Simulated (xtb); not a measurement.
CH₇BGeO: geometry relaxation (part 1 of 3)

- system: CH₇BGeO, SMILES B[O][GeH2][CH3]
- method: GFN2-xTB, ALPB solvent chcl3 (xtb 6.7.1 later snapshot)

The geometry was optimised with GFN2-xTB.

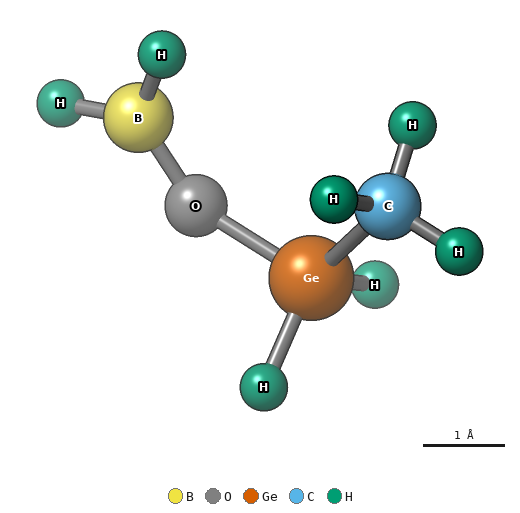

The starting structure (ball-and-stick view, seen at a tilt). Sticks mark near contacts. Bond lengths as drawn: B–H 1.18 Å, B–O 1.32 Å, C–Ge 1.97 Å, C–H 1.09 Å, Ge–H 1.51 Å and Ge–O 1.76 Å.

Input (input.xyz):
```
11
CH7BGeO
B     -0.984084     1.830414     0.589726
O     -0.157912     0.914836     1.064730
Ge     0.676243    -0.576976     0.666221
C      0.293228    -1.173415    -1.175691
H     -1.428804     1.777847    -0.504488
H     -1.272095     2.721696     1.305486
H      2.114595    -0.203079     0.922057
H      0.182518    -1.505750     1.746993
H      0.807610    -2.100231    -1.410755
H      0.610750    -0.411648    -1.885453
H     -0.776749    -1.330594    -1.298425
```

Hardware: 1 thread of Arm Neoverse V2, 24 GiB of memory available, shared host.

Launch command:
```bash
xtb input.xyz --uhf 0 --gfn2 --opt --alpb chcl3 | tee input.out
```

What the program printed:
```
* xtb version 6.7.1
   ID    Z sym.   atoms
    1    5 B      1
    2    8 O      2
    3   32 Ge     3
    4    6 C      4
    5    1 H      5-11

           -------------------------------------------------
          |                Calculation Setup                |
           -------------------------------------------------

          program call               : xtb input.xyz --uhf 0 --gfn2 --opt --alpb chcl3
          coordinate file            : input.xyz
          omp threads                :                     1

           -------------------------------------------------
          |                 G F N 2 - x T B                 |
           -------------------------------------------------

      * Hamiltonian:
        H0-scaling (s, p, d)           1.850000    2.230000    2.230000
        zeta-weighting                 0.500000
      * Dispersion:
        s8                             2.700000
        a1                             0.520000
        a2                             5.000000
        s9                             5.000000
      * Repulsion:
        kExp                           1.500000    1.000000
        rExp                           1.000000
      * Coulomb:
        alpha                          2.000000
        third order                    shell-resolved
        anisotropic                    true
        a3                             3.000000
        a5                             4.000000
        cn-shift                       1.200000
        cn-exp                         4.000000
        max-rad                        5.000000

      * Solvation model:               ALPB
        Solvent                        chcl3
        Parameter file                 internal GFN2-xTB/ALPB
        Dielectric constant                4.8100E+00
        Reference state                gsolv [1 M gas/solution]
        Free energy shift                  3.8910E-03 Eh       2.4417E+00 kcal/mol
        Temperature                        2.9815E+02 K
        Density                            1.4900E+00 kg/L
        Solvent mass                       1.1938E+02 g/mol
        Interaction kernel             P16
        Born radius scaling (c1)           1.3274E+00
        Born radii integrator          GBOBC
        Born offset                        0.0000E+00 a0       0.0000E+00 AA
        H-bond correction              false
        Ion screening                  false
        Surface tension                    1.0000E-05 Eh       1.5569E+01 dyn/cm
        Grid points                               230 per atom

          ...................................................
          :                      SETUP                      :
          :.................................................:
          :  # basis functions                  29          :
          :  # atomic orbitals                  28          :
          :  # shells                           16          :
          :  # electrons                        24          :
          :  max. iterations                   250          :
          :  Hamiltonian                  GFN2-xTB          :
          :  restarted?                      false          :
          :  GBSA solvation                   true          :
          :  PC potential                    false          :
          :  electronic temp.          300.0000000     K    :
          :  accuracy                    1.0000000          :
          :  -> integral cutoff          0.2500000E+02      :
          :  -> integral neglect         0.1000000E-07      :
          :  -> SCF convergence          0.1000000E-05 Eh   :
          :  -> wf. convergence          0.1000000E-03 e    :
          :  Broyden damping             0.4000000          :
          :  net charge                          0          :
          :  unpaired electrons                  0          :
          ...................................................

 iter      E             dE          RMSdq      gap      omega  full diag
   1    -12.8051610 -0.128052E+02  0.918E+00    5.75       0.0  T
   2    -12.9154128 -0.110252E+00  0.899E+00    4.38       1.0  T
   3    -13.1095222 -0.194109E+00  0.508E+00    4.95       1.0  T
   4    -13.1045292  0.499301E-02  0.138E+00    5.01       1.0  T
   5    -13.1139898 -0.946063E-02  0.354E-01    5.30       1.0  T
   6    -13.1141300 -0.140199E-03  0.271E-01    5.12       1.0  T
   7    -13.1145822 -0.452265E-03  0.521E-02    5.20       1.0  T
   8    -13.1145827 -0.438552E-06  0.321E-02    5.20       1.0  T
   9    -13.1145856 -0.292093E-05  0.728E-03    5.19       4.1  T
  10    -13.1145860 -0.351047E-06  0.302E-03    5.20      10.0  T
  11    -13.1145860 -0.160590E-07  0.674E-04    5.19      44.8  T
  12    -13.1145860 -0.121229E-08  0.265E-04    5.19     114.0  T

   *** convergence criteria satisfied after 12 iterations ***

         #    Occupation            Energy/Eh            Energy/eV
      -------------------------------------------------------------
         1        2.0000           -0.6874844             -18.7074
       ...           ...                  ...                  ...
         6        2.0000           -0.5022693             -13.6674
         7        2.0000           -0.4817905             -13.1102
         8        2.0000           -0.4808450             -13.0845
         9        2.0000           -0.4715343             -12.8311
        10        2.0000           -0.4345878             -11.8257
        11        2.0000           -0.4333608             -11.7923
        12        2.0000           -0.3992337             -10.8637 (HOMO)
        13                         -0.2083234              -5.6688 (LUMO)
        14                         -0.1270899              -3.4583
        15                         -0.1020929              -2.7781
        16                         -0.0664284              -1.8076
        17                         -0.0405330              -1.1030
       ...                                ...                  ...
        28                          1.1133434              30.2956
      -------------------------------------------------------------
                  HL-Gap            0.1909103 Eh            5.1949 eV
             Fermi-level           -0.3037785 Eh           -8.2662 eV

 SCC (total)                   0 d,  0 h,  0 min,  0.004 sec
 SCC setup                      ...        0 min,  0.000 sec (  4.938%)
 Dispersion                     ...        0 min,  0.000 sec (  0.902%)
 classical contributions        ...        0 min,  0.000 sec (  0.174%)
 integral evaluation            ...        0 min,  0.000 sec ( 12.434%)
 iterations                     ...        0 min,  0.002 sec ( 55.617%)
 molecular gradient             ...        0 min,  0.001 sec ( 24.561%)
 printout                       ...        0 min,  0.000 sec (  1.121%)

         :::::::::::::::::::::::::::::::::::::::::::::::::::::
         ::                     SUMMARY                     ::
         :::::::::::::::::::::::::::::::::::::::::::::::::::::
         :: total energy             -13.000593028368 Eh    ::
         :: w/o Gsasa/hb/shift       -12.993200111180 Eh    ::
         :: gradient norm              0.008460479595 Eh/a0 ::
         :: HOMO-LUMO gap              5.194934679759 eV    ::
         ::.................................................::
         :: SCC energy               -13.114579465546 Eh    ::
         :: -> isotropic ES            0.042285371374 Eh    ::
         :: -> anisotropic ES          0.001243249667 Eh    ::
         :: -> anisotropic XC          0.002786511571 Eh    ::
         :: -> dispersion             -0.005363501286 Eh    ::
         :: -> Gsolv                  -0.010383711774 Eh    ::
         ::    -> Gelec               -0.002990794586 Eh    ::
         ::    -> Gsasa               -0.011283936431 Eh    ::
         ::    -> Ghb                  0.000000000000 Eh    ::
         ::    -> Gshift               0.003891019244 Eh    ::
         :: repulsion energy           0.113986437179 Eh    ::
         :: add. restraining           0.000000000000 Eh    ::
         :: total charge              -0.000000000000 e     ::
         :::::::::::::::::::::::::::::::::::::::::::::::::::::

      -----------------------------------------------------------
     |                   =====================                   |
     |                        A N C O P T                        |
     |                   =====================                   |
     |               Approximate Normal Coordinate               |
     |                Rational Function Optimizer                |
      -----------------------------------------------------------

          ...................................................
          :                      SETUP                      :
          :.................................................:
          :   optimization level            normal          :
          :   max. optcycles                   200          :
          :   ANC micro-cycles                  20          :
          :   degrees of freedom                27          :
          :.................................................:
          :   RF solver                   davidson          :
          :   write xtbopt.log                true          :
          :   linear?                        false          :
          :   energy convergence         0.5000000E-05 Eh   :
          :   grad. convergence          0.1000000E-02 Eh/α :
          :   maximum RF displ.          1.0000000          :
          :   Hlow (freq-cutoff)         0.1000000E-01      :
          :   Hmax (freq-cutoff)         5.0000000          :
          :   S6 in model hess.         20.0000000          :
          ...................................................

generating ANC from exact Hessian ...
Using Lindh-Hessian (1995)
 Shifting diagonal of input Hessian by    8.6059767182628290E-003
 Lowest  eigenvalues of input Hessian
    0.000000    0.000000    0.000000    0.000000    0.000000    0.000000
    0.010000    0.011506    0.012384    0.015513    0.017405    0.022230
    0.025008    0.027556    0.031936    0.037214    0.043788    0.081490
 Highest eigenvalues
    0.767889    0.850693    0.993709    1.079120    1.088759    1.807371

........................................................................
.............................. CYCLE    1 ..............................
........................................................................

 iter      E             dE          RMSdq      gap      omega  full diag
   1    -13.1145860 -0.131146E+02  0.959E-05    5.19       0.0  T
   2    -13.1145860 -0.544276E-11  0.570E-05    5.19     529.1  T
   3    -13.1145860  0.257039E-11  0.484E-05    5.19     622.7  T
     SCC iter.                  ...        0 min,  0.001 sec
     gradient                   ...        0 min,  0.001 sec
 * total energy  :   -13.0005930 Eh     change       -0.5938183E-10 Eh
   gradient norm :     0.0084602 Eh/α   predicted     0.0000000E+00 (-100.00%)
   displ. norm   :     0.0464242 α      lambda       -0.1327620E-03
   maximum displ.:     0.0291525 α      in ANC's #7, #6, #11, ...

........................................................................
.............................. CYCLE    2 ..............................
........................................................................

 iter      E             dE          RMSdq      gap      omega  full diag
   1    -13.1143438 -0.131143E+02  0.237E-01    5.20       0.0  T
   2    -13.1143491 -0.530919E-05  0.111E-01    5.21       1.0  T
   3    -13.1143393  0.981957E-05  0.901E-02    5.21       1.0  T
   4    -13.1143511 -0.118415E-04  0.203E-02    5.21       1.5  T
   5    -13.1143519 -0.771640E-06  0.128E-02    5.21       2.4  T
   6    -13.1143519 -0.341267E-07  0.638E-03    5.21       4.7  T
   7    -13.1143519 -0.110014E-07  0.110E-03    5.21      27.5  T
   8    -13.1143519 -0.497157E-08  0.239E-04    5.21     126.0  T
   9    -13.1143519 -0.728253E-10  0.446E-05    5.21     676.8  T
     SCC iter.                  ...        0 min,  0.001 sec
     gradient                   ...        0 min,  0.001 sec
 * total energy  :   -13.0006774 Eh     change       -0.8440884E-04 Eh
   gradient norm :     0.0057542 Eh/α   predicted    -0.6652435E-04 ( -21.19%)
   displ. norm   :     0.0336478 α      lambda       -0.6181406E-04
   maximum displ.:     0.0212757 α      in ANC's #2, #9, #7, ...

........................................................................
.............................. CYCLE    3 ..............................
........................................................................

 iter      E             dE          RMSdq      gap      omega  full diag
   1    -13.1141636 -0.131142E+02  0.989E-02    5.22       0.0  T
   2    -13.1141654 -0.176635E-05  0.437E-02    5.22       1.0  T
   3    -13.1141632  0.214002E-05  0.454E-02    5.22       1.0  T
   4    -13.1141668 -0.351362E-05  0.987E-03    5.22       3.1  T
   5    -13.1141670 -0.263267E-06  0.700E-03    5.22       4.3  T
   6    -13.1141670 -0.979659E-08  0.444E-03    5.22       6.8  T
   7    -13.1141670 -0.790464E-08  0.882E-04    5.22      34.2  T
   8    -13.1141670 -0.204990E-08  0.253E-04    5.22     119.3  T
     SCC iter.                  ...        0 min,  0.001 sec
     gradient                   ...        0 min,  0.001 sec
 * total energy  :   -13.0007193 Eh     change       -0.4185050E-04 Eh
   gradient norm :     0.0027109 Eh/α   predicted    -0.3094136E-04 ( -26.07%)
   displ. norm   :     0.0273534 α      lambda       -0.2493419E-04
   maximum displ.:     0.0218132 α      in ANC's #2, #9, #12, ...

........................................................................
.............................. CYCLE    4 ..............................
........................................................................

 iter      E             dE          RMSdq      gap      omega  full diag
   1    -13.1141350 -0.131141E+02  0.306E-02    5.23       0.0  T
   2    -13.1141355 -0.462897E-06  0.218E-02    5.23       1.4  T
   3    -13.1141355  0.411781E-07  0.151E-02    5.23       2.0  T
   4    -13.1141357 -0.236633E-06  0.556E-03    5.23       5.4  T
   5    -13.1141358 -0.137126E-06  0.151E-03    5.23      20.0  T
   6    -13.1141358  0.913246E-09  0.124E-03    5.23      24.3  T
   7    -13.1141358 -0.278764E-08  0.428E-04    5.23      70.5  T
   8    -13.1141358  0.795666E-10  0.160E-04    5.23     188.2  T
     SCC iter.                  ...        0 min,  0.001 sec
     gradient                   ...        0 min,  0.001 sec
 * total energy  :   -13.0007338 Eh     change       -0.1452876E-04 Eh
   gradient norm :     0.0003655 Eh/α   predicted    -0.1247731E-04 ( -14.12%)
   displ. norm   :     0.0199058 α      lambda       -0.2267645E-05
   maximum displ.:     0.0174143 α      in ANC's #2, #7, #9, ...

........................................................................
.............................. CYCLE    5 ..............................
........................................................................

 iter      E             dE          RMSdq      gap      omega  full diag
   1    -13.1141938 -0.131142E+02  0.271E-02    5.23       0.0  T
   2    -13.1141939 -0.321988E-07  0.163E-02    5.23       1.9  T
   3    -13.1141938  0.902207E-07  0.421E-03    5.23       7.2  T
   4    -13.1141939 -0.997884E-07  0.176E-03    5.23      17.1  T
   5    -13.1141939 -0.267475E-08  0.944E-04    5.23      31.9  T
   6    -13.1141939 -0.466317E-09  0.513E-04    5.23      58.8  T
     SCC iter.                  ...        0 min,  0.001 sec
     gradient                   ...        0 min,  0.001 sec
 * total energy  :   -13.0007352 Eh     change       -0.1334257E-05 Eh
   gradient norm :     0.0005166 Eh/α   predicted    -0.1133089E-05 ( -15.08%)
   displ. norm   :     0.0143967 α      lambda       -0.1501407E-05
   maximum displ.:     0.0109382 α      in ANC's #2, #3, #4, ...

   *** GEOMETRY OPTIMIZATION CONVERGED AFTER 5 ITERATIONS ***

------------------------------------------------------------------------
 total energy gain   :        -0.0001421 Eh       -0.0892 kcal/mol
 total RMSD          :         0.0285685 a0        0.0151 Å
 total power (kW/mol):        -0.0746285 (step)  -25.6948 (real)
------------------------------------------------------------------------

 ANCopt (total)                0 d,  0 h,  0 min,  0.015 sec
 optimizer setup                ...        0 min,  0.000 sec (  0.246%)
 model hessian                  ...        0 min,  0.001 sec (  3.465%)
 ANC generation                 ...        0 min,  0.000 sec (  1.067%)
 coordinate transformation      ...        0 min,  0.000 sec (  0.142%)
 single point calculation       ...        0 min,  0.012 sec ( 85.221%)
 optimization log               ...        0 min,  0.000 sec (  1.701%)
 hessian update                 ...        0 min,  0.000 sec (  0.162%)
 rational function              ...        0 min,  0.000 sec (  1.900%)

================
 final structure:
================
```

The xtb run behind this (11 atoms in its input) needed 0.04 s of wall time on one thread of Arm Neoverse V2. The machine was shared with other jobs.
